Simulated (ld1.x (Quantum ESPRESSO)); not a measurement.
**Pseudopotential generation for I: PAW, PBE**

Aim: build the potential from the settings below, then test how well it stands in for the atom: other configurations, scattering, ghost states and the plane-wave cutoff that it needs.

Method: ld1.x (Quantum ESPRESSO) 7.5, PBE, scalar-relativistic.

**1. The atom and the settings**

The settings as typed:

```
element                 : iodine (I, Z = 53)
type                    : PAW
frozen core             : [Kr]
valence charge          : 17
reference configuration : 4d10 5s1.75 5p5.25
partial waves           : 5s (bound): rcut 1.58, rcutus 1.90 bohr; 5s channel at -0.65 Ry: rcut 1.58, rcutus 1.90 bohr; 5p (bound): rcut 1.44, rcutus 1.76 bohr; 5p channel at 0.05 Ry: rcut 1.44, rcutus 1.76 bohr; 4d (bound): rcut 1.10, rcutus 1.48 bohr; 4d channel at -0.9 Ry: rcut 1.10, rcutus 1.48 bohr
local potential         : all-electron potential smoothed inside 1.62 bohr (lloc = -2)
core correction         : a·sin(br)/r model core inside 1.20 bohr
augmentation charge     : BESSEL, radius 1.14 bohr
```

The nodes and maxima of the atom's own shells, from an earlier all-electron run, set the scale for the radii.

All-electron outer shells of the reference configuration (PBE, scalar-relativistic, ld1.x):

| shell | level (eV) | outermost node (bohr) | outermost maximum (bohr) |
| --- | --- | --- | --- |
| 4s | -180.94 | 0.37 | 0.68 |
| 4p | -127.92 | 0.37 | 0.72 |
| 4d | -50.61 | 0.35 | 0.78 |
| 5s | -17.59 | 0.88 | 1.70 |
| 5p | -7.22 | 0.96 | 2.02 |

**2. The generation run**

Input file I.in:

```
 &input
   title='I', zed=53., rel=1, dft='PBE', iswitch=3,
   config='[Kr] 4d10 5s1.75 5p5.25',
   nld=3, rlderiv=2.05, eminld=-6.0, emaxld=5.0, deld=0.02
 /
 &inputp
   pseudotype=3, lpaw=.true., tm=.true., lloc=-2, rcloc=1.62,
   nlcc=.true., rcore=1.20,
   which_augfun='BESSEL', rmatch_augfun=1.14,
   file_pseudopw='I.UPF', file_wfcaegen='ae.wfc', file_wfcncgen='nc.wfc', file_beta='beta', file_chi='chi', file_wfcusgen='us.wfc'
 /
6
5S  1  0   1.75   0.00  1.58  1.90  0.0
5S  1  0   0.00  -0.65  1.58  1.90  0.0
5P  2  1   5.25   0.00  1.44  1.76  0.0
5P  2  1   0.00   0.05  1.44  1.76  0.0
4D  3  2  10.00   0.00  1.10  1.48  0.0
4D  3  2   0.00  -0.90  1.10  1.48  0.0
 &test
   configts(1)='4d10 5s1.75 5p5.25'
 /
```

On the command line:

```
ld1.x < I.in > I.out
```

What the program wrote to I.out (without the banner and most projector matrices):

```text
     Program LD1 v.7.5
     --------------------------- All-electron run ----------------------------

     I
     scalar relativistic calculation

     atomic number is 53.00
     dft =PBE   lsd =0 sic =0 latt =0  beta=0.20 tr2=1.0E-14
     Exchange-correlation= PBE
                           (   1   4   3   4   0   0   0)
     mesh =1247 r(mesh) =  99.95380 a.u. xmin = -7.00 dx = 0.01250
     1 Ry =  13.60569312 eV, c = 137.03599908

     n l     nl                  e(Ry)          e(Ha)          e(eV)
     1 0     1S 1( 2.00)     -2424.3844     -1212.1922    -32985.4300
     2 0     2S 1( 2.00)      -374.5951      -187.2975     -5096.6257
     2 1     2P 1( 6.00)      -336.2054      -168.1027     -4574.3075
     3 0     3S 1( 2.00)       -75.6259       -37.8130     -1028.9430
     3 1     3P 1( 6.00)       -63.1871       -31.5936      -859.7049
     4 0     4S 1( 2.00)       -13.2991        -6.6495      -180.9430
     4 1     4P 1( 6.00)        -9.4016        -4.7008      -127.9147
     3 2     3D 1(10.00)       -44.5639       -22.2819      -606.3222
     4 2     4D 1(10.00)        -3.7198        -1.8599       -50.6108
     5 0     5S 1( 1.75)        -1.2929        -0.6464       -17.5907
     5 1     5P 1( 5.25)        -0.5308        -0.2654        -7.2217

     final scf error:  7.7E-15 reached in  24 iterations

     Etot =  -14232.610363 Ry,   -7116.305181 Ha, -193644.528935 eV

     Ekin =   14939.666431 Ry,    7469.833216 Ha,  203264.516823 eV
     Encl =  -34436.988884 Ry,  -17218.494442 Ha, -468539.102830 eV
     Eh   =    5626.708765 Ry,    2813.354383 Ha,   76555.272754 eV
     Exc  =    -361.996676 Ry,    -180.998338 Ha,   -4925.215682 eV

     normalization and overlap integrals

     s(1S/1S) =  1.000000  <r> =   0.0272  <r2> =    0.0010  r(max) =   0.0175
     s(2S/2S) =  1.000000  <r> =   0.1172  <r2> =    0.0162  r(max) =   0.0995
     s(2P/2P) =  1.000000  <r> =   0.1025  <r2> =    0.0128  r(max) =   0.0794
     s(3S/3S) =  1.000000  <r> =   0.3141  <r2> =    0.1127  r(max) =   0.2843
     s(3P/3P) =  1.000000  <r> =   0.3121  <r2> =    0.1130  r(max) =   0.2807
     s(4S/4S) =  1.000000  <r> =   0.7399  <r2> =    0.6185  r(max) =   0.6820
     s(4P/4P) =  1.000000  <r> =   0.7919  <r2> =    0.7145  r(max) =   0.7169
     s(3D/3D) =  1.000000  <r> =   0.2886  <r2> =    0.0986  r(max) =   0.2327
     s(4D/4D) =  1.000000  <r> =   0.9209  <r2> =    0.9933  r(max) =   0.7825
     s(5S/5S) =  1.000000  <r> =   1.9618  <r2> =    4.3641  r(max) =   1.6984
     s(5P/5P) =  1.000000  <r> =   2.4648  <r2> =    7.0275  r(max) =   2.0233

     ------------------------ End of All-electron run ------------------------

     --------------------- Generating PAW atomic setup --------------------

      Generating local potential from pseudized AE potential:
      Matching radius rcloc =   1.6200
      Enforcing V''(0)=0 (lloc=-2)

      Local pseudo, rcloc= 1.616 Estimated cut-off energy=    12.33 Ry

      Computing core charge for nlcc:

       r > 1.21 : true rho core
       r < 1.21 : rho core = a sin(br)/r    a=   5.94  b=   2.26

      Integrated core pseudo-charge :   3.93
      Wfc-us  5S rcutus= 1.877  Estimated cut-off energy=    13.16 Ry
      Wfc-us  5S rcutus= 1.877  Estimated cut-off energy=    14.24 Ry
      Wfc-us  5P rcutus= 1.741  Estimated cut-off energy=    23.70 Ry
      Wfc-us  5P rcutus= 1.741  Estimated cut-off energy=    24.38 Ry
      Wfc-us  4D rcutus= 1.462  Estimated cut-off energy=    56.55 Ry
      Wfc-us  4D rcutus= 1.462  Estimated cut-off energy=    94.62 Ry

     Required augmentation: BESSEL   radius:    1.140000
     Suggested rho cutoff for augmentation:  74.71 Ry

     Estimated PAW energy = -551.025377 Ryd

     The PAW screened D coefficients
     2.47968     1.86855     0.00000     0.00000     0.00000     0.00000
     1.86855     1.40915     0.00000     0.00000     0.00000     0.00000
     0.00000     0.00000     0.50225     0.57008     0.00000     0.00000
     0.00000     0.00000     0.57008     0.64609     0.00000     0.00000
     0.00000     0.00000     0.00000     0.00000    -5.63991    -4.25981
     0.00000     0.00000     0.00000     0.00000    -4.25981    -6.03759

     The PAW descreened D coefficients (US)
    -0.12320    -0.10106     0.00000     0.00000     0.00000     0.00000
    -0.10106    -0.08153     0.00000     0.00000     0.00000     0.00000
     0.00000     0.00000     0.37641     0.40161     0.00000     0.00000
     0.00000     0.00000     0.40161     0.42766     0.00000     0.00000
     0.00000     0.00000     0.00000     0.00000    -1.51201    -3.69093
     0.00000     0.00000     0.00000     0.00000    -3.69093    -7.65965

     ------------------- End of pseudopotential generation -------------------

     [... the all-electron block is printed once more ...]


     Computing logarithmic derivative in   2.06159
     Computing logarithmic derivative in   2.06159
     Computing the partial wave expansion
     R is outside the sphere for l=    0 j= 0.00
     R is outside the sphere for l=    0 j= 0.00
     R is outside the sphere for l=    1 j= 0.00
     R is outside the sphere for l=    1 j= 0.00
     R is outside the sphere for l=    2 j= 0.00
     R is outside the sphere for l=    2 j= 0.00

     ---------------------- Testing the pseudopotential ----------------------

     I
     scalar relativistic calculation

     atomic number is 53.00   valence charge is 17.00
     dft = SLA  PW   PBX  PBC   lsd =0 sic =0 latt =0  beta=0.20 tr2=1.0E-14
     mesh =1247 r(mesh) =  99.95380 xmin = -7.00 dx = 0.01250

     n l     nl             e AE (Ry)        e PS (Ry)    De AE-PS (Ry)
     3 2     4D   1(10.00)       -3.71983       -3.71983        0.00001
     1 0     5S   1( 1.75)       -1.29289       -1.29290        0.00001
     2 1     5P   1( 5.25)       -0.53079       -0.53079        0.00000

     eps = 5.0E-16  iter =  4

     Etot =  -14232.610363 Ry,   -7116.305181 Ha, -193644.528935 eV
     Etotps =  -551.025411 Ry,    -275.512705 Ha,   -7497.082640 eV

     Ekin =     379.476308 Ry,     189.738154 Ha,    5163.038189 eV
     Encl =    -754.488206 Ry,    -377.244103 Ha,  -10265.334996 eV
     Ehrt =     185.983151 Ry,      92.991576 Ha,    2530.429683 eV
     Ecxc =    -361.996664 Ry,    -180.998332 Ha,   -4925.215517 eV
     (Ecc =      -5.047620 Ry,      -2.523810 Ha,     -68.676374 eV)

     ---------------------- End of pseudopotential test ----------------------
```

Run time: 2.6 s. Hardware: 1 thread of Neoverse-N1, shared host. This counts the later configuration tests of the new file too.

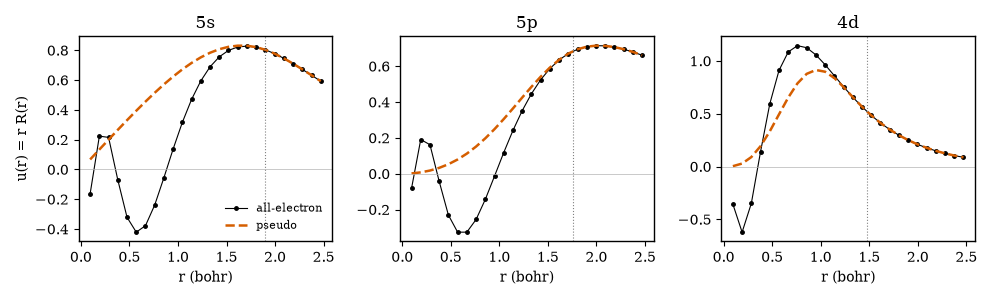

All-electron and pseudo partial waves (5s, 5p, 4d), with the matching radii dotted. The curves join 26 sampled radii, too few to resolve the innermost nodes.

**3. Configuration tests**

Input file I.test.in:

```
 &input
   title='I', zed=53., rel=1, dft='PBE', iswitch=2,
   config='[Kr] 4d10 5s1.75 5p5.25'
 /
 &test
   file_pseudo='I.UPF', nconf=8,
   configts(1)='4d10 5s1.75 5p5.25',
   configts(2)='4d10 5s2 5p5',
   configts(3)='4d10 5s2 5p4',
   configts(4)='4d10 5s2 5p3',
   configts(5)='4d10 5s1 5p6',
   configts(6)='4d10 5s2 5p4.5',
   configts(7)='4d10 5s2 5p5.3',
   configts(8)='4d9 5s2 5p6'
 /
```

On the command line:

```
ld1.x < I.test.in > I.test.out
```

I.test.out, the pseudopotential blocks:

```text
     ---------------------- Testing the pseudopotential ----------------------

     I
     scalar relativistic calculation

     atomic number is 53.00   valence charge is 17.00
     dft =SLA  PW   PBX  PBC   lsd =0 sic =0 latt =0  beta=0.20 tr2=1.0E-14
     mesh =1247 r(mesh) =  99.95380 xmin = -7.00 dx = 0.01250

     n l     nl             e AE (Ry)        e PS (Ry)    De AE-PS (Ry)
     3 2     4D   1(10.00)       -3.71983       -3.71983        0.00001
     1 0     5S   1( 1.75)       -1.29289       -1.29290        0.00001
     2 1     5P   1( 5.25)       -0.53079       -0.53079        0.00000

     eps = 4.9E-16  iter =  4

     Etot =  -14232.610363 Ry,   -7116.305181 Ha, -193644.528935 eV
     Etotps =  -551.025411 Ry,    -275.512705 Ha,   -7497.082640 eV

     Ekin =     379.476308 Ry,     189.738154 Ha,    5163.038189 eV
     Encl =    -754.488206 Ry,    -377.244103 Ha,  -10265.334996 eV
     Ehrt =     185.983151 Ry,      92.991576 Ha,    2530.429683 eV
     Ecxc =    -361.996664 Ry,    -180.998332 Ha,   -4925.215517 eV
     (Ecc =      -5.047620 Ry,      -2.523810 Ha,     -68.676374 eV)

     ---------------------- End of pseudopotential test ----------------------

     ---------------------- Testing the pseudopotential ----------------------

     I
     [...]
     n l     nl             e AE (Ry)        e PS (Ry)    De AE-PS (Ry)
     3 2     4D   1(10.00)       -3.69545       -3.69503       -0.00041
     1 0     5S   1( 2.00)       -1.27940       -1.27943        0.00003
     2 1     5P   1( 5.00)       -0.52079       -0.52079       -0.00000

     eps = 6.8E-16  iter = 11

     Etot =  -14232.800439 Ry,   -7116.400219 Ha, -193647.115053 eV
     Etotps =  -551.215504 Ry,    -275.607752 Ha,   -7499.668986 eV
     dEtot_ae =      -0.190076 Ry
     dEtot_ps =      -0.190093 Ry,   Delta E=       0.000017 Ry

     [...]
     ---------------------- End of pseudopotential test ----------------------

     ---------------------- Testing the pseudopotential ----------------------

     I
     [...]
     n l     nl             e AE (Ry)        e PS (Ry)    De AE-PS (Ry)
     3 2     4D   1(10.00)       -4.39627       -4.39608       -0.00019
     1 0     5S   1( 2.00)       -1.92933       -1.92939        0.00007
     2 1     5P   1( 4.00)       -1.12812       -1.12811       -0.00001

     eps = 7.1E-16  iter =  9

     Etot =  -14231.982320 Ry,   -7115.991160 Ha, -193635.983973 eV
     Etotps =  -550.397162 Ry,    -275.198581 Ha,   -7488.534878 eV
     dEtot_ae =       0.628043 Ry
     dEtot_ps =       0.628249 Ry,   Delta E=      -0.000206 Ry

     [...]
     ---------------------- End of pseudopotential test ----------------------

     ---------------------- Testing the pseudopotential ----------------------

     I
     [...]
     n l     nl             e AE (Ry)        e PS (Ry)    De AE-PS (Ry)
     3 2     4D   1(10.00)       -5.18798       -5.18853        0.00055
     1 0     5S   1( 2.00)       -2.64620       -2.64641        0.00021
     2 1     5P   1( 3.00)       -1.79929       -1.79934        0.00004

     eps = 3.1E-15  iter =  9

     Etot =  -14230.523651 Ry,   -7115.261826 Ha, -193616.137782 eV
     Etotps =  -548.938082 Ry,    -274.469041 Ha,   -7468.683094 eV
     dEtot_ae =       2.086711 Ry
     dEtot_ps =       2.087328 Ry,   Delta E=      -0.000617 Ry

     [...]
     ---------------------- End of pseudopotential test ----------------------

     ---------------------- Testing the pseudopotential ----------------------

     I
     [...]
     n l     nl             e AE (Ry)        e PS (Ry)    De AE-PS (Ry)
     3 2     4D   1(10.00)       -3.79157       -3.79258        0.00101
     1 0     5S   1( 1.00)       -1.33222       -1.33222       -0.00000
     2 1     5P   1( 6.00)       -0.55997       -0.55998        0.00001

     eps = 5.9E-15  iter = 16

     Etot =  -14232.034993 Ry,   -7116.017496 Ha, -193636.700626 eV
     Etotps =  -550.450013 Ry,    -275.225006 Ha,   -7489.253953 eV
     dEtot_ae =       0.575370 Ry
     dEtot_ps =       0.575398 Ry,   Delta E=      -0.000028 Ry

     [...]
     ---------------------- End of pseudopotential test ----------------------

     ---------------------- Testing the pseudopotential ----------------------

     I
     [...]
     n l     nl             e AE (Ry)        e PS (Ry)    De AE-PS (Ry)
     3 2     4D   1(10.00)       -4.03310       -4.03274       -0.00036
     1 0     5S   1( 2.00)       -1.59469       -1.59473        0.00004
     2 1     5P   1( 4.50)       -0.81530       -0.81529       -0.00001

     eps = 6.6E-15  iter =  9

     Etot =  -14232.467336 Ry,   -7116.233668 Ha, -193642.582957 eV
     Etotps =  -550.882315 Ry,    -275.441158 Ha,   -7495.135728 eV
     dEtot_ae =       0.143027 Ry
     dEtot_ps =       0.143095 Ry,   Delta E=      -0.000069 Ry

     [...]
     ---------------------- End of pseudopotential test ----------------------

     ---------------------- Testing the pseudopotential ----------------------

     I
     [...]
     n l     nl             e AE (Ry)        e PS (Ry)    De AE-PS (Ry)
     3 2     4D   1(10.00)       -3.50690       -3.50649       -0.00041
     1 0     5S   1( 2.00)       -1.10122       -1.10124        0.00002
     2 1     5P   1( 5.30)       -0.35438       -0.35438        0.00000

     eps = 9.4E-15  iter = 11

     Etot =  -14232.931472 Ry,   -7116.465736 Ha, -193648.897846 eV
     Etotps =  -551.346571 Ry,    -275.673285 Ha,   -7501.452248 eV
     dEtot_ae =      -0.321109 Ry
     dEtot_ps =      -0.321160 Ry,   Delta E=       0.000051 Ry

     [...]
     ---------------------- End of pseudopotential test ----------------------

     ---------------------- Testing the pseudopotential ----------------------

     I
     [...]
     n l     nl             e AE (Ry)        e PS (Ry)    De AE-PS (Ry)
     3 2     4D   1( 9.00)       -4.16832       -4.17951        0.01119  !
     1 0     5S   1( 2.00)       -1.41343       -1.41733        0.00390
     2 1     5P   1( 6.00)       -0.59878       -0.59886        0.00008

     eps = 6.9E-15  iter = 18

     Etot =  -14229.429642 Ry,   -7114.714821 Ha, -193601.253019 eV
     Etotps =  -547.837490 Ry,    -273.918745 Ha,   -7453.708763 eV
     dEtot_ae =       3.180721 Ry
     dEtot_ps =       3.187921 Ry,   Delta E=      -0.007200 Ry

     [...]
     ---------------------- End of pseudopotential test ----------------------
```

Excitation and ionisation energies from 4d10 5s1.75 5p5.25, with the error of the potential.

```tsv
valence configuration	charge	ΔE all-electron (eV)	error AE − PS (meV)
4d10 5s2 5p5	0	-2.586	+0.2
4d10 5s2 5p4	+1	8.545	-2.8
4d10 5s2 5p3	+2	28.391	-8.4
4d10 5s1 5p6	0	7.828	-0.4
4d10 5s2 5p4.5	+0.5	1.946	-0.9
4d10 5s2 5p5.3	-0.3	-4.369	+0.7
4d9 5s2 5p6	0	43.276	-98
```

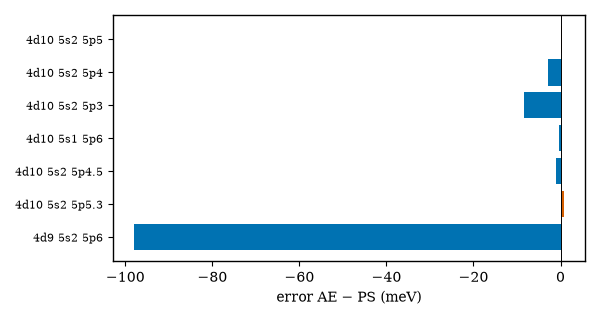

Error of the potential in each test configuration.

**4. Logarithmic derivatives**

Taken from the files of the generation run. The phase is arctan(r·u′/u) with u = r·R, unwrapped, with energies in Ry. A pole is an energy at which the radial function vanishes at the test radius. The pseudo phase is shifted by a multiple of π to meet the all-electron one at the reference energy. Levels narrower than the energy grid can be missing from the poles. The last column is the largest difference on the grid between −1 and +1 Ry.

| channel | radius (bohr) | reference (Ry) | poles AE | poles PS | window around the reference with phases within 0.05 rad (Ry) | largest difference near zero (rad) |
| --- | --- | --- | --- | --- | --- | --- |
| s | 2.06 | -1.29 | 1.50 | 1.50 | below 4.8 | 0.000 |
| p | 2.06 | -0.53 | 3.38 | 2.06, 3.66 | below 2.0 | 0.001 |
| d | 2.06 | -3.72 | -3.58 | -3.58 | the whole range | 0.000 |

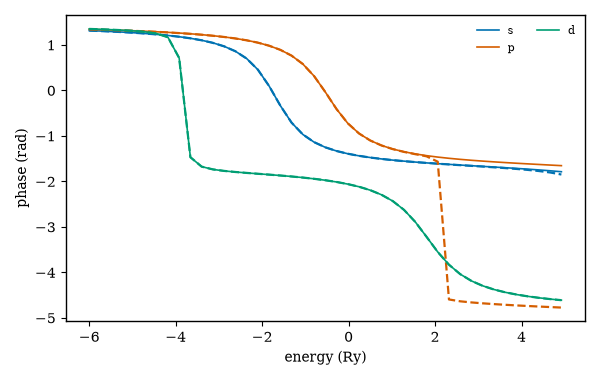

Phases by channel: all-electron solid, pseudo dashed.

**5. Plane-wave convergence, by spherical Bessel functions**

This step uses the generator's waves and projectors in a separate script. Basis: spherical Bessel functions vanishing at 20 bohr, q² up to the cutoff; potential fixed at the reference.

All-electron valence levels (Ry): 5s -1.2929, 5p -0.5308, 4d -3.7198. The lowest levels of each channel (Ry) by cutoff; the last column sums, over occupied levels, occupation times the distance from the level at 400 Ry. A positive value at high cutoff is not a bound level.

| cutoff (Ry) | s #1 | p #1 | d #1 | f #1 | Σ f·Δε (mRy) |
| --- | --- | --- | --- | --- | --- |
| 8 | -1.2883 | -0.5202 | -0.8639 | 0.1155 | 28623.8 |
| 15 | -1.2924 | -0.5286 | -2.4973 | 0.1155 | 12237.9 |
| 25 | -1.2928 | -0.5306 | -3.4626 | 0.1155 | 2573.9 |
| 40 | -1.2929 | -0.5308 | -3.7043 | 0.1155 | 155.8 |
| 55 | -1.2929 | -0.5308 | -3.7185 | 0.1155 | 13.6 |
| 70 | -1.2929 | -0.5308 | -3.7190 | 0.1155 | 8.7 |
| 80 | -1.2929 | -0.5308 | -3.7195 | 0.1155 | 3.8 |
| 110 | -1.2929 | -0.5308 | -3.7197 | 0.1155 | 1.2 |
| 120 | -1.2929 | -0.5308 | -3.7198 | 0.1155 | 0.7 |
| 160 | -1.2929 | -0.5308 | -3.7198 | 0.1155 | 0.2 |
| 400 | -1.2929 | -0.5308 | -3.7199 | 0.1155 | 0.0 |

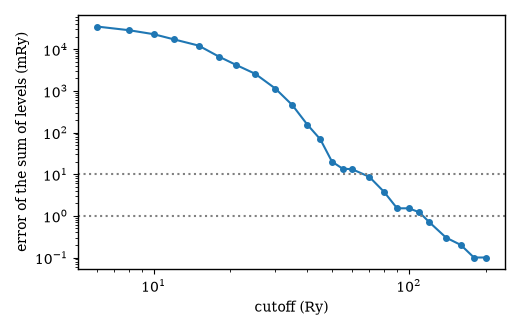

Occupation-weighted error of the valence levels against the cutoff; the dotted lines mark 10 and 1 mRy.

The sum stays within 10 mRy from 70 Ry and within 1 mRy from 120 Ry. The sum leaves out empty levels, which can need more. Ghost test: no level below the all-electron spectrum of its channel (s, p, d, f tested).

**6. What came out**

| quantity | value |
| --- | --- |
| cutoffs for 10 and 1 mRy, occupied levels | 70 Ry and 120 Ry |
| bound ghosts | none found |
| largest test error (AE − PS) | -98 meV, for 4d9 5s2 5p6 |
| largest phase difference near zero energy, channels read | 0.001 rad |
| lowest eigenvalue of the overlap (Bessel basis) | 0.155 (d) |

What this shows: The worst unpolarised test, 4d9 5s2 5p6, is off by 98 meV on 43.3 eV; by total energies transferability rates as fair. It counts as of middling hardness, with 70 Ry needed at the looser tolerance. The slowest occupied level is 4d: taken alone it needs 70 Ry to come within 1 mRy, against 18 Ry for 5p. It is free of bound ghosts as far as tested. Near zero energy the phases of the channels with partial waves agree within 0.001 rad. These are tests on the free atom; a crystal test is still owed.
